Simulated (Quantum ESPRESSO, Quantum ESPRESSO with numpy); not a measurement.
# CdF2 (invented, CdI2 type): Seebeck coefficient, 900 K against p-type doping, fitted and tested on a withheld row

System: CdF2 (invented, CdI2 type), 1 Cd and 2 F in the cell, space group P-3m1. Cell as run: a = 3.547, b = 3.547, c = 4.636 Å, angles 90.0, 90.0, 120.0°, 3 atoms. From the study “Band extrema and thermoelectric coefficients of CdF2 (invented, CdI2 type)”.

Method: DFT PBE, scalar-relativistic, plane waves, GBRV ultrasoft pseudopotentials (Quantum ESPRESSO 7.5). Settings shared by all rows: cutoff 45 Ry. Semilocal functionals usually give gaps that are too small, and light masses that are too light along with them. Spin–orbit coupling is left out, which can shift and split bands of the heavier elements. The structure was built on a prototype and is not known to exist; its stability against other structures was not tested.

Mean of the diagonal.

Computed values, one withheld:

```csv
p-type doping (cm⁻³),"Seebeck coefficient, 900 K (μV/K)"
1.000e17,?
1.000e18,961.7
3.000e18,867.0
1.000e19,763.3
3.000e19,668.6
1.000e20,564.9
3.000e20,470.2
1.000e21,366.5
```

**Question.** Choose a law, fit it, and give the withheld Seebeck coefficient, 900 K (p-type doping = 1.000e17 cm⁻³).

**Law.** For a non-degenerate semiconductor the Seebeck coefficient moves by (k/e) ln 10 = 198 μV/K for each decade of carriers, a straight line in log10 n. Only rows with |S| over 200 μV/K (a picked bound, near the onset of degeneracy) and past any maximum of |S| are used. In symbols, S = c0 + c1 log10 n, with Seebeck coefficient, 900 K in μV/K.

**Fit.** Least squares on 7 rows: the means are 19.4901 for log10 n and 666.029 for the value; the sums about the means are Sxx = 7.00091 and Sxy = -1388.98. So c1 = Sxy/Sxx = -198.4 and c0 = 666.029 − c1 × 19.4901 = 4532.87.

```csv
p-type doping (cm⁻³),log10 n,computed,fit,computed − fit
1.000e18,18,961.7,961.67,0.03
3.000e18,18.477,867.0,867.03,-0.03
1.000e19,19,763.3,763.27,0.03
3.000e19,19.477,668.6,668.63,-0.03
1.000e20,20,564.9,564.87,0.03
3.000e20,20.477,470.2,470.23,-0.03
1.000e21,21,366.5,366.47,0.03
```

The slope is -198 μV/K a decade, 100 % of the non-degenerate 198.

**Prediction.** At p-type doping = 1.000e17 cm⁻³, log10 n = 17, so the law predicts 1160.07 μV/K. The computed value is 1160.1 μV/K, within one unit of its last digit of the prediction. The row lies beyond the fitted rows, so this is an extrapolation. The miss is of the size of the rounding of the printed values.

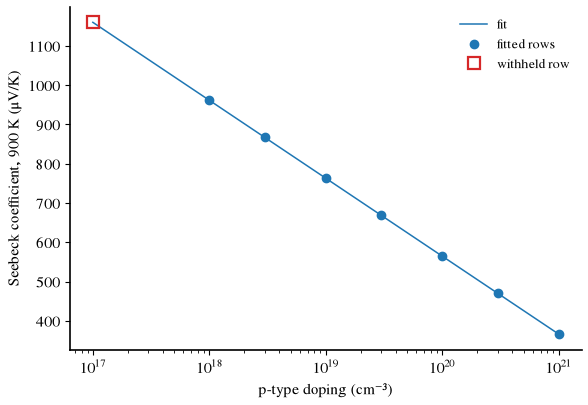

The rows, the fitted law and the withheld row.

Wall times in the study that this comes from, which may hold more runs than are used here (Quantum ESPRESSO's pw.x, PBE, CdF2, 3 atoms, cutoff 45 Ry), all on 4 MPI ranks of Arm Neoverse V1, shared host:

| run | k-mesh | dense mesh | runs | wall time |
| --- | --- | --- | --- | --- |
| SCF | 6×6×4 | – | 1 | 3.7 s |
| cell relaxation | 9×9×4 | – | 1 | 95 s |
| SCF | 9×9×4 | – | 1 | 7.9 s |
| states at fixed density | 18×18×10 | 18×18×10 | 1 | 45 s |
| bands at fixed density | – | – | 2 | 11 to 20 s each |

Each time is that of one step. Some steps read the files of earlier runs, which need not all be listed here.

[Launcher and loader lines and one remark on files are left out of these logs.]

[Logs are printed without paths, hosts, clocks, repeated set-up lines and the standing remarks that a program may print on its own settings, such as how far it seeks lower states.]

[Hosts, paths, dates, database ids (printed as entryN), source tags and the programs' standing remarks are cut or masked in the printed files.]
